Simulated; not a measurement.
# 1T-HfS2 monolayer in a perpendicular field

Aim: how the 1T-HfS2 monolayer screens a field along its normal, and what the field does to its bands. A positive field points along +c.

Main program and level: unnamed code; plane-wave DFT, PBE-D3(BJ), built-in PAW (set soft_1); PAW set soft_1.

## (1) The structure

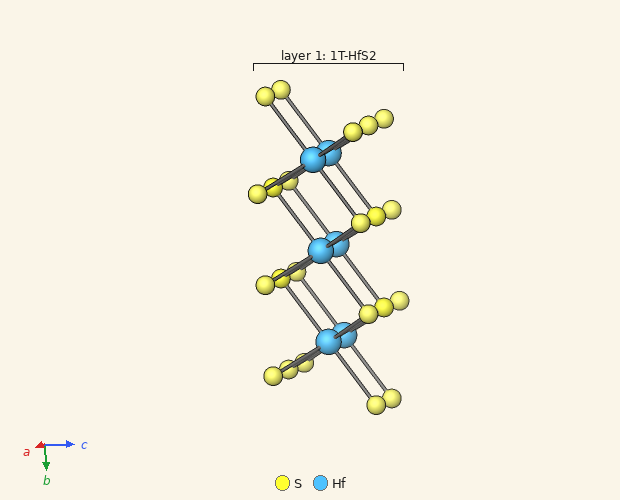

The starting structure, seen from the side, with the c axis across the page (sulfur yellow, hafnium blue). 1×2×1 cells are drawn. Some periodic images of atoms are drawn too.

The cell holds 3 atoms: 2 S and 1 Hf. Its edges and angles: a = 3.640 Å, b = 3.640 Å, c = 37.412 Å, α = 90.0°, β = 90.0°, γ = 120.0°. Vacuum lies along c.

## (2) Relaxing the slab

The starting cell is a guess, so the in-plane lattice and the atoms are relaxed first, with the slab cut off from its images along the normal.

File input.yaml:

```yaml
crystal:
  lattice:
    - [3.64, 0.0, 0.0]
    - [-1.82, 3.1523324698, 0.0]
    - [0.0, 0.0, 37.4121591923]
  atoms:
    - { symbol: S, position: [0.6666666667, 0.3333333333, 0.4570706521] }
    - { symbol: Hf, position: [0.0, 0.0, 0.5] }
    - { symbol: S, position: [0.3333333333, 0.6666666667, 0.5429293479] }
  periodic: [true, true, false]
kpoints:
  mp_grid: { grid: [12, 12, 1] }
hamiltonian:
  xc: pbe
  dispersion: d3bj
  pseudopotentials: { kind: paw, paw: { folder: soft_1 } }
scf:
  occupations: { method: fermi_dirac, width: 0.05 }
  convergence: { dr2_threshold: 1.0e-09 }
relax:
  f_tol: 0.004
  max_steps: 90
  cell: {}
output:
  write_potential: true
  write_density: true
  volumetric_format: npy
```

Command:

```console
dft run input.yaml --threads 2 --pin off --max-ram 3072MiB --backend cpu --events-out ev --progress --plain --runs-dir out
```

Numbers of over 12 decimals in the logs are rounded to 6 here.

Output:

```text
Warning: relax.cell: scf.convergence.dr2_threshold = 1e-9 eV is looser than the 1.71859545474e-10 eV advised for a relaxation that steers and ends on the stress (1e-10 eV for each atom of the cell: 3, times the square of relax.cell.stress_2d_tol = 0.05 N/m over 13.2 Å (the atoms' height at the walk's start and 5 Å past either face), 3.784e-2 GPa, over a crystal's default 0.05). What an SCF threshold leaves in a stress goes as its square root, and in the free energy as the threshold itself, and one threshold admits the most on a small cell: [figures from the program's tests cut] Set scf.convergence.dr2_threshold to 1.71859545474e-10 eV or tighter. [rest of the remark cut]
Engine: dft, aarch64-unknown-linux-gnu
Pseudopotentials: kind: paw
Pseudopotential: S, paw, valence charge 6, recommended cutoff 420 eV (normal), soft_1/S.paw
Pseudopotential: Hf, paw, valence charge 26, recommended cutoff 420 eV (normal), soft_1/Hf.paw
Functional definition: PBE
  parameter kappa = 0.804
  parameter beta = 0.066725
  exchange = pbe_x(kappa = kappa, mu = beta*pi^2/3)
  correlation = pbe_c(beta = beta)
Crystal: 3 atoms, lattice volume = 429.285 Å³
Basis set: ecut = 420 eV, 8285 PW (Γ), exchange–correlation on 50×50×512 points (8 copies of the dense FFT grid, shifted against one another)
Bands: 23, of which v1, the nominal top of the filled ones, is band 19 counted from 1 (18 counted from 0)
Symmetry: 12 space group operations
Space group: P-3m1 (ITA 164), of the structure as read, at distance tolerance 7.5e-5 Å
k-points: 19 of 144
Non-local potential: S, projectors of the file, l = 0: 2, l = 1: 2, l = 2: 1
Non-local potential: Hf, projectors of the file, l = 0: 3, l = 1: 2, l = 2: 2, l = 3: 3
PAW form: soft (Blöchl's): semilocal exchange-correlation on the pseudo side does not see the compensation charge
PAW one-centre angular grid: S, 110 points (default); XC on 64 Gauss nodes
PAW one-centre angular grid: Hf, 590 points (default); XC on 64 Gauss nodes
Initial density: superposition of atomic densities (neutral atoms: chi_scale 0, normalization atom)
Initial wavefunctions: pseudopotential atomic-orbital guess
Functional: x = pbe(κ = 0.804, μ = 0.219515), c = pbe(β = 0.066725)
SCF iter   1: F=—  HF=-17532.425844 eV  |F-HF|=—  |Δ(HF+E_count)|=         —  Δρ=2.14e-2  dr2=3.77e0  ethr=3.10e-3  ⟨swp⟩=15.6  Hψ=3416  notcnv=0
preconditioner: auto → Resta (q_TF=auto, 1.821 Å⁻¹)  ε∞=1.7  [insulator: Δε(μ)=1.910 eV  Ē_g=11.377 eV  σ=0.050 eV  W_gap=1.00  n_scr=20 (ndim 8)  ℏωp=9.8 eV  f_vac=0.809  D(μ)=0.00/eV (n_scr^D=0)  ε∞_Penn≈1.7  vacuum switching on, ρ_ref=9.4e-3 e/Å³]
SCF iter   2: F=—  HF=-17531.669491 eV  |F-HF|=—  |Δ(HF+E_count)|=   7.56e-1  Δρ=1.10e-2  dr2=1.30e0  ethr=3.10e-3  ⟨swp⟩=4.2  Hψ=1253  notcnv=0
SCF iter   3: F=—  HF=-17531.451488 eV  |F-HF|=—  |Δ(HF+E_count)|=   2.18e-1  Δρ=5.57e-3  dr2=1.57e-1  ethr=3.10e-3  ⟨swp⟩=4.7  Hψ=1064  notcnv=0
SCF iter   4: F=—  HF=-17531.434168 eV  |F-HF|=—  |Δ(HF+E_count)|=   1.73e-2  Δρ=2.21e-3  dr2=1.34e-2  ethr=4.13e-4  ⟨swp⟩=3.4  Hψ=976  notcnv=0
SCF iter   5: F=—  HF=-17531.435868 eV  |F-HF|=—  |Δ(HF+E_count)|=   1.70e-3  Δρ=3.91e-4  dr2=4.37e-4  ethr=3.52e-5  ⟨swp⟩=2.5  Hψ=930  notcnv=0
SCF iter   6: F=—  HF=-17531.436036 eV  |F-HF|=—  |Δ(HF+E_count)|=   1.68e-4  Δρ=5.72e-5  dr2=6.82e-6  ethr=1.15e-6  ⟨swp⟩=3.3  Hψ=1025  notcnv=0
SCF iter   7: F=—  HF=-17531.436092 eV  |F-HF|=—  |Δ(HF+E_count)|=   5.59e-5  Δρ=3.58e-5  dr2=5.30e-6  ethr=1.80e-8  ⟨swp⟩=3.9  Hψ=1252  notcnv=0
SCF iter   8: F=—  HF=-17531.436099 eV  |F-HF|=—  |Δ(HF+E_count)|=   6.77e-6  Δρ=8.87e-6  dr2=2.81e-7  ethr=1.40e-8  ⟨swp⟩=2.3  Hψ=864  notcnv=0
SCF iter   9: F=—  HF=-17531.436179 eV  |F-HF|=—  |Δ(HF+E_count)|=   8.07e-5  Δρ=1.26e-6  dr2=9.89e-9  ethr=7.39e-10  ⟨swp⟩=3.0  Hψ=1072  notcnv=0
SCF iter  10: F=-17531.436179 eV  HF=-17531.436179 eV  |F-HF|=5.42e-10  |Δ(HF+E_count)|=   2.64e-9  Δρ=3.55e-7  dr2=4.92e-10  ethr=2.63e-12  ⟨swp⟩=13.9  Hψ=4280  notcnv=0
SCF 1 converged in 10 iterations: F = -17531.436179 eV  dr2 = 4.92e-10
  greatest PAW one-centre occupation: 0.999 electrons in one spin orbital (limit 2), on the Hf atom at site 1 (counted from 0), in its partial waves of l = 0
relax step   1: F+E_penalty+E_count = -17531.43617942 eV  Δ(F+E_penalty+E_count) = +0.000e0 eV  max|allowed force component| = 1.748e0 eV/Å  Δτ_max = 0.0000 Å  P = -3.970 N/m  Ω = 429.285 Å³  fix = [c, alpha, beta]  reactions: c +0.000 N/m  (10 SCF iters, accepted)
Crystal: 3 atoms, lattice volume = 426.270 Å³
Basis set: ecut = 420 eV, 8201 PW (Γ), exchange–correlation on 50×50×512 points (8 copies of the dense FFT grid, shifted against one another)
Initial density: handed on by an earlier stage of this run
Initial wavefunctions: those handed on with the density
iter 1 solved again at ethr=7.45e-4 eV; its pass at ethr=3.10e-3 eV (dr2=2.83e-1 eV) is discarded
SCF iter   1: F=—  HF=-17531.783249 eV  |F-HF|=—  |Δ(HF+E_count)|=         —  Δρ=4.58e-3  dr2=3.33e-1  ethr=7.45e-4  ⟨swp⟩=2.0  Hψ=3975  notcnv=0
eigensolver tolerance schedule calibrated: the retry pair's looser diagonalisation under-reported the residual by θ = 0.15 (0.24/decade); ethr = c·dr2/N_el runs at the constant in force after the calibration composes with the one it found (an armed cap, an earlier calibration), c = 1.7e-2
preconditioner: auto → Resta (q_TF=auto, 1.824 Å⁻¹)  ε∞=1.7  [insulator: Δε(μ)=1.232 eV  Ē_g=11.741 eV  σ=0.050 eV  W_gap=1.00  n_scr=20 (ndim 8)  ℏωp=9.9 eV  f_vac=0.827  D(μ)=0.00/eV (n_scr^D=0)  ε∞_Penn≈1.7  vacuum switching on, ρ_ref=1.0e-2 e/Å³]
SCF iter   2: F=—  HF=-17531.726390 eV  |F-HF|=—  |Δ(HF+E_count)|=   5.69e-2  Δρ=2.65e-3  dr2=8.11e-2  ethr=1.52e-4  ⟨swp⟩=6.0  Hψ=1463  notcnv=0
SCF iter   3: F=—  HF=-17531.708000 eV  |F-HF|=—  |Δ(HF+E_count)|=   1.84e-2  Δρ=9.59e-4  dr2=3.78e-3  ethr=3.71e-5  ⟨swp⟩=4.4  Hψ=1345  notcnv=0
SCF iter   4: F=—  HF=-17531.707350 eV  |F-HF|=—  |Δ(HF+E_count)|=   6.50e-4  Δρ=2.95e-4  dr2=3.01e-4  ethr=1.73e-6  ⟨swp⟩=3.3  Hψ=1048  notcnv=0
SCF iter   5: F=—  HF=-17531.707310 eV  |F-HF|=—  |Δ(HF+E_count)|=   3.96e-5  Δρ=9.72e-5  dr2=2.87e-5  ethr=1.38e-7  ⟨swp⟩=3.2  Hψ=1055  notcnv=0
SCF iter   6: F=—  HF=-17531.707299 eV  |F-HF|=—  |Δ(HF+E_count)|=   1.12e-5  Δρ=2.47e-5  dr2=2.28e-6  ethr=1.32e-8  ⟨swp⟩=3.2  Hψ=1047  notcnv=0
SCF iter   7: F=—  HF=-17531.707389 eV  |F-HF|=—  |Δ(HF+E_count)|=   9.02e-5  Δρ=4.36e-6  dr2=5.02e-8  ethr=1.04e-9  ⟨swp⟩=3.4  Hψ=1096  notcnv=0
SCF iter   8: F=—  HF=-17531.707389 eV  |F-HF|=—  |Δ(HF+E_count)|=   1.05e-7  Δρ=5.77e-7  dr2=1.06e-9  ethr=2.30e-11  ⟨swp⟩=3.5  Hψ=1044  notcnv=0
SCF iter   9: F=-17531.707389 eV  HF=-17531.707389 eV  |F-HF|=1.09e-11  |Δ(HF+E_count)|=   2.48e-9  Δρ=6.51e-8  dr2=1.13e-11  ethr=1.00e-12  ⟨swp⟩=12.2  Hψ=3797  notcnv=0
SCF 2 converged in 9 iterations: F = -17531.707389 eV  dr2 = 1.13e-11
relax step   2: F+E_penalty+E_count = -17531.70738919 eV  Δ(F+E_penalty+E_count) = -2.712e-1 eV  max|allowed force component| = 4.942e-1 eV/Å  Δτ_max = 0.1950 Å  P = +0.928 N/m  Ω = 426.270 Å³  energy of the carried Pulay correction = +7.475e-5 eV  fix = [c, alpha, beta]  reactions: c +0.000 N/m  (9 SCF iters, accepted)
Crystal: 3 atoms, lattice volume = 426.017 Å³
Basis set: ecut = 420 eV, 8189 PW (Γ), exchange–correlation on 50×50×512 points (8 copies of the dense FFT grid, shifted against one another)
iter 1 solved again at ethr=4.60e-5 eV; its pass at ethr=3.10e-3 eV (dr2=1.75e-2 eV) is discarded
SCF iter   1: F=—  HF=-17531.730938 eV  |F-HF|=—  |Δ(HF+E_count)|=         —  Δρ=1.05e-3  dr2=1.74e-2  ethr=4.60e-5  ⟨swp⟩=2.5  Hψ=3304  notcnv=0
preconditioner: auto → Resta (q_TF=auto, 1.824 Å⁻¹)  ε∞=1.7  [insulator: Δε(μ)=1.263 eV  Ē_g=11.699 eV  σ=0.050 eV  W_gap=1.00  n_scr=20 (ndim 8)  ℏωp=9.9 eV  f_vac=0.822  D(μ)=0.00/eV (n_scr^D=0)  ε∞_Penn≈1.7  vacuum switching on, ρ_ref=9.9e-3 e/Å³]
SCF iter   2: F=—  HF=-17531.728196 eV  |F-HF|=—  |Δ(HF+E_count)|=   2.74e-3  Δρ=6.44e-4  dr2=5.26e-3  ethr=4.59e-5  ⟨swp⟩=3.1  Hψ=809  notcnv=0
SCF iter   3: F=—  HF=-17531.727055 eV  |F-HF|=—  |Δ(HF+E_count)|=   1.14e-3  Δρ=2.34e-4  dr2=2.32e-4  ethr=1.38e-5  ⟨swp⟩=3.1  Hψ=828  notcnv=0
SCF iter   4: F=—  HF=-17531.727017 eV  |F-HF|=—  |Δ(HF+E_count)|=   3.81e-5  Δρ=7.53e-5  dr2=2.16e-5  ethr=6.11e-7  ⟨swp⟩=3.4  Hψ=1007  notcnv=0
SCF iter   5: F=—  HF=-17531.727096 eV  |F-HF|=—  |Δ(HF+E_count)|=   7.94e-5  Δρ=2.94e-5  dr2=2.28e-6  ethr=5.69e-8  ⟨swp⟩=2.8  Hψ=937  notcnv=0
SCF iter   6: F=—  HF=-17531.727182 eV  |F-HF|=—  |Δ(HF+E_count)|=   8.60e-5  Δρ=5.47e-6  dr2=1.24e-7  ethr=6.00e-9  ⟨swp⟩=3.5  Hψ=1134  notcnv=0
SCF iter   7: F=—  HF=-17531.727182 eV  |F-HF|=—  |Δ(HF+E_count)|=   5.70e-8  Δρ=2.00e-6  dr2=1.25e-8  ethr=3.27e-10  ⟨swp⟩=2.8  Hψ=917  notcnv=0
SCF iter   8: F=-17531.727182 eV  HF=-17531.727182 eV  |F-HF|=1.90e-9  |Δ(HF+E_count)|=   3.06e-9  Δρ=4.12e-7  dr2=5.20e-10  ethr=2.63e-12  ⟨swp⟩=10.8  Hψ=4421  notcnv=0
SCF 3 converged in 8 iterations: F = -17531.727182 eV  dr2 = 5.20e-10
relax step   3: F+E_penalty+E_count = -17531.72718227 eV  Δ(F+E_penalty+E_count) = -1.979e-2 eV  max|allowed force component| = 4.329e-2 eV/Å  Δτ_max = 0.0445 Å  P = -0.325 N/m  Ω = 426.017 Å³  energy of the carried Pulay correction = +8.103e-5 eV  fix = [c, alpha, beta]  reactions: c +0.000 N/m  (8 SCF iters, accepted)
[...]
relax step   4: F+E_penalty+E_count = -17531.72770626 eV  Δ(F+E_penalty+E_count) = -5.240e-4 eV  max|allowed force component| = 2.381e-3 eV/Å  Δτ_max = 0.0009 Å  P = -0.080 N/m  Ω = 424.681 Å³  energy of the carried Pulay correction = +1.143e-4 eV  fix = [c, alpha, beta]  reactions: c +0.000 N/m  (7 SCF iters, accepted)
[...]
relax step   5: F+E_penalty+E_count = -17531.72776254 eV  Δ(F+E_penalty+E_count) = -5.628e-5 eV  max|allowed force component| = 9.817e-4 eV/Å  Δτ_max = 0.0009 Å  P = -0.000 N/m  Ω = 424.054 Å³  energy of the carried Pulay correction = +1.300e-4 eV  fix = [c, alpha, beta]  reactions: c -0.000 N/m  (6 SCF iters, accepted)
Initial wavefunctions: pseudopotential atomic-orbital guess (no wavefunctions were taken with the density)
iter 1 solved again at ethr=8.70e-7 eV; its pass at ethr=3.10e-3 eV (dr2=3.31e-4 eV) is discarded
SCF iter   1: F=—  HF=-17531.727449 eV  |F-HF|=—  |Δ(HF+E_count)|=         —  Δρ=6.08e-6  dr2=1.80e-7  ethr=8.70e-7  ⟨swp⟩=5.2  Hψ=5376  notcnv=0
eigensolver tolerance schedule: the retry pair's looser diagonalisation over-reported the residual by 1837.42 of it (diagonalisation noise at 1.07 of the residual, at the tolerance the schedule requests for it); recorded, not acted on — ethr = c·dr2/N_el stays at c = 1.0e-1
SCF iter   2: F=—  HF=-17531.727606 eV  |F-HF|=—  |Δ(HF+E_count)|=   1.57e-4  Δρ=5.07e-6  dr2=2.56e-7  ethr=4.73e-10  ⟨swp⟩=5.5  Hψ=1606  notcnv=0
SCF iter   3: F=—  HF=-17531.727606 eV  |F-HF|=—  |Δ(HF+E_count)|=   5.38e-8  Δρ=2.52e-6  dr2=1.83e-8  ethr=4.73e-10  ⟨swp⟩=3.3  Hψ=774  notcnv=0
SCF iter   4: F=—  HF=-17531.727606 eV  |F-HF|=—  |Δ(HF+E_count)|=   4.51e-9  Δρ=8.36e-7  dr2=2.32e-9  ethr=4.82e-11  ⟨swp⟩=3.3  Hψ=1077  notcnv=0
SCF iter   5: F=—  HF=-17531.727606 eV  |F-HF|=—  |Δ(HF+E_count)|=  3.42e-10  Δρ=4.56e-7  dr2=2.62e-9  ethr=2.63e-12  ⟨swp⟩=18.7  Hψ=4437  notcnv=0
SCF iter   6: F=-17531.727606 eV  HF=-17531.727606 eV  |F-HF|=7.28e-11  |Δ(HF+E_count)|=  3.75e-10  Δρ=1.64e-7  dr2=1.31e-10  ethr=2.63e-12  ⟨swp⟩=9.6  Hψ=3375  notcnv=0
SCF 6 converged in 6 iterations: F = -17531.727606 eV  dr2 = 1.31e-10
relax step   6: F+E_penalty+E_count = -17531.72760568 eV  Δ(F+E_penalty+E_count) = +1.569e-4 eV  max|allowed force component| = 1.110e-3 eV/Å  Δτ_max = 0.0000 Å  P = +0.003 N/m  Ω = 424.054 Å³  fix = [c, alpha, beta]  reactions: c +0.000 N/m  stress off target by 3.14e-3 N/m on what of the cell is left free  SCF on the basis re-selected at this cell (its energy is not comparable with the rows above)  (6 SCF iters)
basis re-selected at this cell: Δ(F+E_penalty+E_count) = +1.569e-4 eV, ΔP = +0.003 N/m vs the last step (what re-selecting the basis moved, of the pressure what is left beyond the Pulay correction that the steps carried, after the strain that the cell walked since its last selection, with what the two solves' SCF thresholds leave and, on support functions, any second-order correction that the steps lacked; it is no m [...]
SCF converged after 6 iterations
Free energy (F): -17531.727606 eV
Harris-Foulkes:  -17531.727606 eV  (|F-HF|=7.28e-11)
Internal energy: -17531.727605 eV  (E = F + TS)
E sigma→0 (E₀):  -17531.727605 eV
Entropy (-TS):   -0.000000 eV (-0.000 meV/atom)
Fermi energy:    -5.755594 eV
--- Per-component energies (eV) ---
  E_band       = -789.698331
  E_kinetic    = 616.013360
  E_local      = -102775.111420  (includes V_loc(G=0)·N_el)
  E_nonlocal   = 130.040922
  E_hartree    = 50868.809049
  E_xc         = -443.807817
  E_vxc        = -419.408415  (∫ρ·V_xc dr)
  E_paw        = -8914.810709  (= ΣΔE_a)
  E_vpaw       = -78.849262  (= ΣTr[D̂ρ^β])
  E_aug_tail   = 0.000082  (compensation charges beyond the density's cutoff)
  E_ewald      = 42987.824212
  E_disp       = -0.685285  (pairwise vdW)
  E_smearing   = -0.000000  (= −TS)
  E_closure    = -0.000000  (closes the sum)
  Σ components = -17531.727606   (vs F -17531.727606, Δ=0.00e0)
--- Forces (eV/Å), atoms counted from 1 ---
  atom   1  S      0.00000000    -0.00000000    -0.00110972
  atom   2  Hf     0.00000000     0.00000000     0.00000000
  atom   3  S      0.00000000     0.00000000     0.00110972
  max |Σ_I F_I| component: 9.25e-18 eV/Å
--- 2D stress c σ (N/m, compression-positive) ---
        0.003144       0.000000      -0.000000
        0.000000       0.003144      -0.000000
       -0.000000      -0.000000       0.000000
  P = ½ c Tr σ = 0.0031 N/m
--- Band table (eV; the first three rows and the last of 19) ---
  k-point 0: bands = [... 15 lower, -8.9550, -7.2640, -6.3356, -6.3356, -4.2790, -4.2790, -3.5758, -1.0292]
  k-point 1: bands = [... 15 lower, -8.9126, -7.0915, -6.8518, -6.5388, -4.2554, -4.0245, -3.4177, -1.1008]
  k-point 2: bands = [... 15 lower, -8.8097, -7.8610, -6.9234, -6.8611, -4.4231, -3.5024, -3.0510, -1.4548]
  k-point 18: bands = [... 15 lower, -9.8012, -8.2390, -8.2390, -8.1576, -3.5142, -2.7231, -2.7231, -0.3974]
  the weakly bound empty levels are not read free of the cell's end (no_gap_told)
--- Relaxed structure (5 steps of the walk, 5 accepted, 1 SCFs on fresh bases) ---
  F+E_penalty+E_count = -17531.72760568 eV   max|allowed force component| = 1.110e-3 eV/Å   (the final SCF, on the basis selected at the relaxed cell)
  cell:  # Å, volume = 424.0537 Å³
    - [3.617751, 0.0, 0]
    - [-1.808876, 3.133065, 0]
    - [0, 0, 37.4121591923]
  atoms:
    - { symbol: S, position: [0.666667, 0.333333, 0.461091] }
    - { symbol: Hf, position: [0, 0, 0.500000] }
    - { symbol: S, position: [0.333333, 0.666667, 0.538909] }
```

Wall time 37 s (2 threads of Arm Neoverse V1, shared host); peak memory 0.66 GiB.

Step by step:

```
step  energy less that of the first step (eV)  largest force component (eV/Å)  volume (Å³)
   1                                   0.0000                          1.7478       429.29
   2                                  -0.2712                          0.4942       426.27
   3                                  -0.2910                          0.0433       426.02
   4                                  -0.2915                          0.0024       424.68
   5                                  -0.2916                          0.0010       424.05
  6*                                  -0.2914                          0.0011       424.05
```

Relaxation steps marked * repeat the geometry before them on a plane-wave basis chosen anew for their cell, so energy and pressure can jump there.

The run keeps the 12 symmetry operations that it works with, so distortions that break them were not tested.

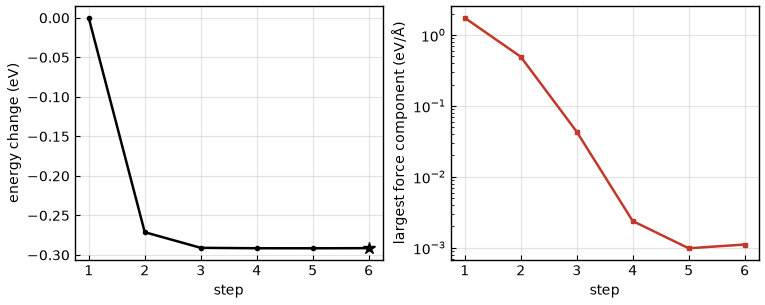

Energy and largest force along the relaxation. Stars mark steps on a basis chosen anew.

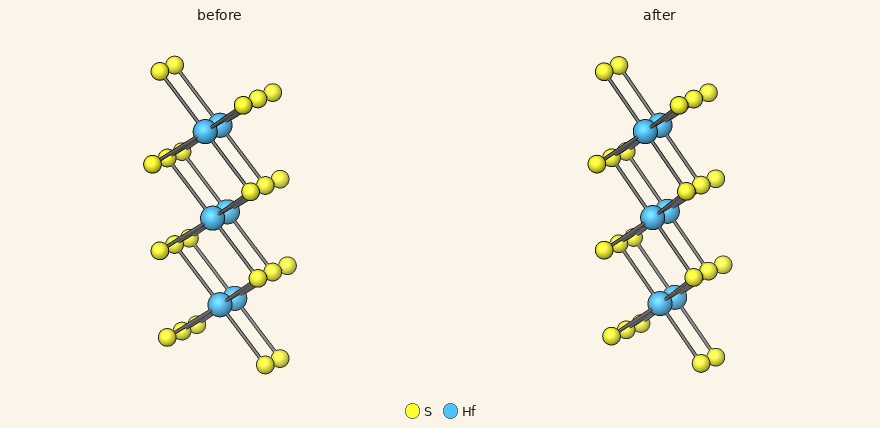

The structure before and after the relaxation, drawn at the same scale.

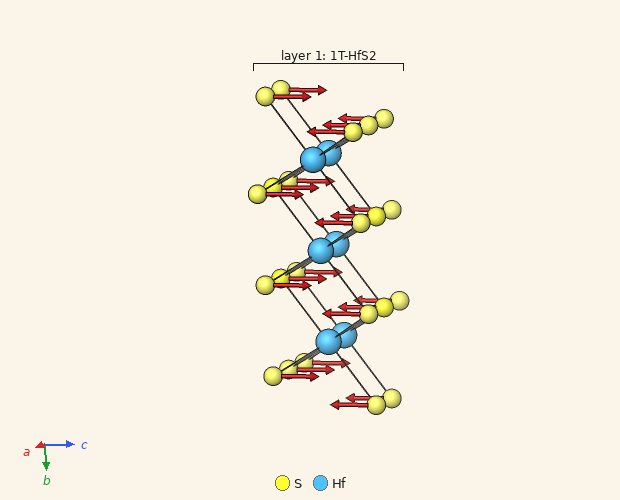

Displacements in the relaxation, exaggerated, measured against the changing cell; the longest in the cell stands for 0.15 Å. 1×2×1 cells are drawn. Some periodic images of atoms are drawn too.

```
cell as run  before  after  change
      a (Å)   3.640  3.618  -0.6 %
      b (Å)   3.640  3.618  -0.6 %
```

The atoms that moved most (Å, along periodic axes as changes of fractional coordinates times the final cell, across vacuum about the mean position):

```
atom     dx     dy      dz  length
  S1  0.000  0.000   0.150   0.150
  S3  0.000  0.000  -0.150   0.150
```

The relaxed structure:

```xyz
3
Lattice="3.6178 0.0000 0.0000 -1.8089 3.1331 0.0000 0.0000 0.0000 37.4122" Properties=species:S:1:pos:R:3
S     1.8089    1.0444   17.2504
Hf    0.0000    0.0000   18.7061
S     0.0000    2.0887   20.1618
```

The lattice constant a goes from 3.640 to 3.618 Å.

(Continued in part 2 of 2.)

[Logs are printed without paths, hosts, clocks, repeated set-up lines and the standing remarks that a program may print on its own settings, such as how far it seeks lower states.]

[Hosts, paths, dates, database ids (printed as entryN), source tags and the programs' standing remarks are cut or masked in the printed files.]

[Maps of the electrostatic potential energy from the program leave out the sawtooth potential of an applied field or a dipole correction, so their vacuum need not be flat; planar profiles and work functions include it.]
